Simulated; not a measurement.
**C$_{2}$H$_{6}$BNO (SMILES NC1=[O+]C[BH2-]1): density, localisation and related maps**

Input file:

```
crystal:
  periodic: [false, false, false]
  atoms:
    - {symbol: C, position_ang: [0.778887, -0.104067, -0.130373]}
    - {symbol: C, position_ang: [-0.659429, -0.812943, 1.171891]}
    - {symbol: B, position_ang: [0.887609, -1.338698, 0.881280]}
    - {symbol: N, position_ang: [1.468118, 0.571249, -1.043925]}
    - {symbol: O, position_ang: [-0.455913, 0.278800, 0.133781]}
    - {symbol: H, position_ang: [1.019531, -2.426461, 0.318810]}
    - {symbol: H, position_ang: [1.719093, -1.171622, 1.774449]}
    - {symbol: H, position_ang: [1.065623, 1.371846, -1.540386]}
    - {symbol: H, position_ang: [2.422798, 0.286334, -1.257714]}
    - {symbol: H, position_ang: [-0.904494, -0.306469, 2.126405]}
    - {symbol: H, position_ang: [-1.524621, -1.418012, 0.835707]}
basis:
  gaussian: {orbitals: def2-TZVPD}
hamiltonian: {xc: pbe0}
output: {forces: true, orbitals: {seedname: orbitals}}
```

Command:

```sh
dft run input.yaml --threads 2 --pin off --max-ram 5220MiB --events-out events.jsonl --progress --plain --runs-dir runs
```

Geometry: PBE-D3(BJ)/def2-SVP.

Method: isolated molecule in a Gaussian basis; Kohn-Sham density functional theory, functional PBE0.

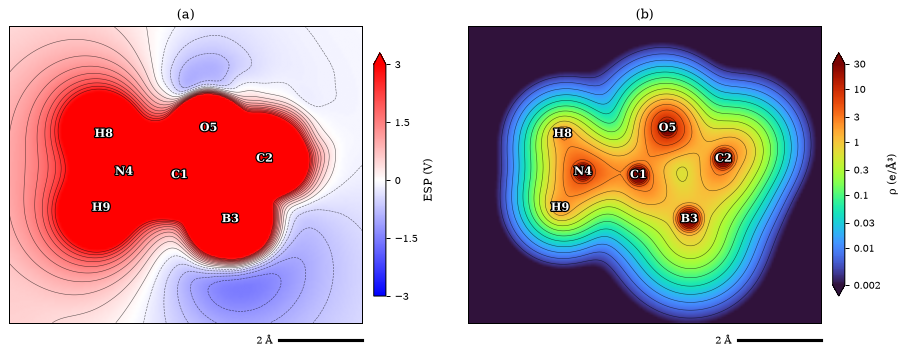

Figure 1. (a) electrostatic potential; (b) total electron density on the plane of atoms C1, N4 and H8.

### What does the map show?

- Atoms in the plane: C, B, N, O and H.
- C–O (1.32 Å): ρ at the midpoint is about 2.6 e/Å³.
- C–N (1.33 Å): the density is about 2.5 e/Å³ at the midpoint.
- C–B (1.60 Å): ρ at the midpoint is about 1.3 e/Å³.
- N–H (1.02 Å): ρ at the midpoint is about 2.9 e/Å³.
- C–O (1.52 Å): ρ at the midpoint is about 1.6 e/Å³, with its minimum of 1.3 e/Å³ about 0.6 Å from C.
- In this plane, outside the dense part of the molecule, the potential is most negative (−1.5 V) near H6, which lies off the plane.

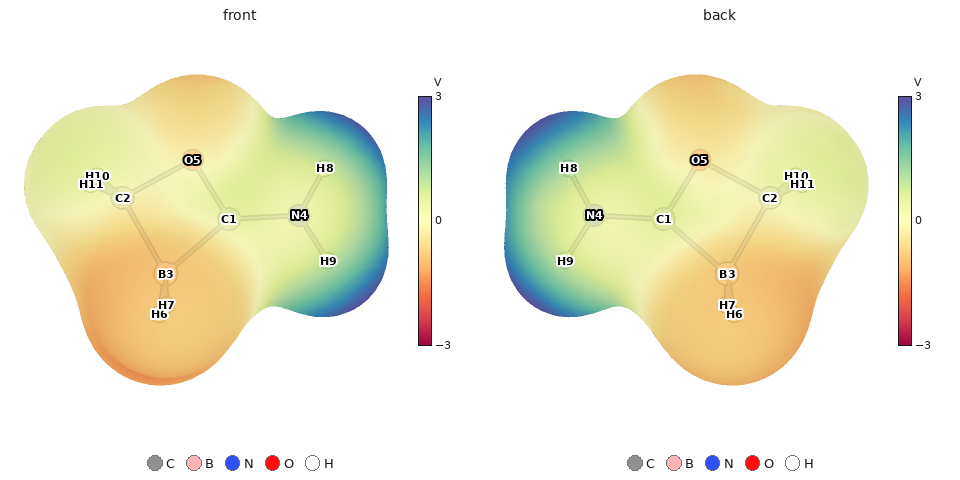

Figure 2. The electrostatic potential painted on the density surface at 0.002 e/bohr³, seen from the front and from behind; the colour scale runs from red (negative) to blue (positive).

### Describe the electrostatic potential map.

The most negative region (about −1.4 V) lies over H6, the most positive (about +2.9 V) over H8 and H9.

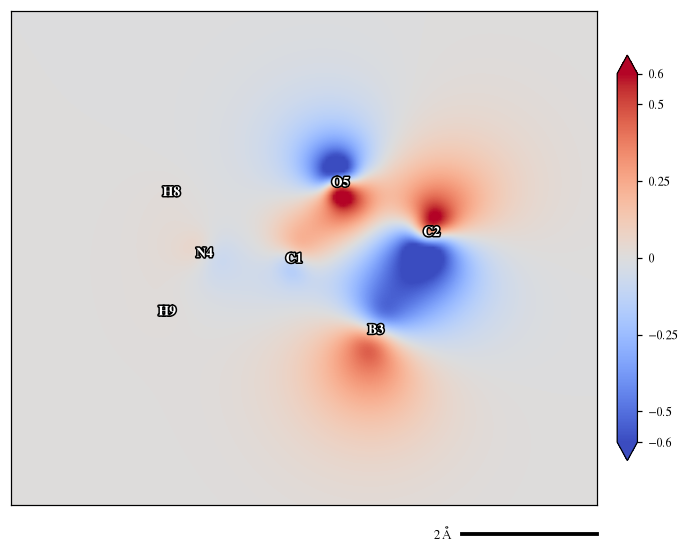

Figure 3. The HOMO−1 on the plane of atoms B3, C1 and O5 (values in Å⁻³ᐟ²; the overall sign is arbitrary).

### What is the character of this orbital?

By Hirshfeld shares it lies mainly on C2 (about 30 %), B3 (about 25 %), O5 (about 15 %), H6 (about 10 %) and H7 (about 10 %). Its energy is −7.95 eV.

The run behind this (11 atoms in its input) took 4.8 s (wall time) on 2 threads of Intel Xeon 6975P-C (Granite Rapids). The host was shared with other jobs. The program was a development build.
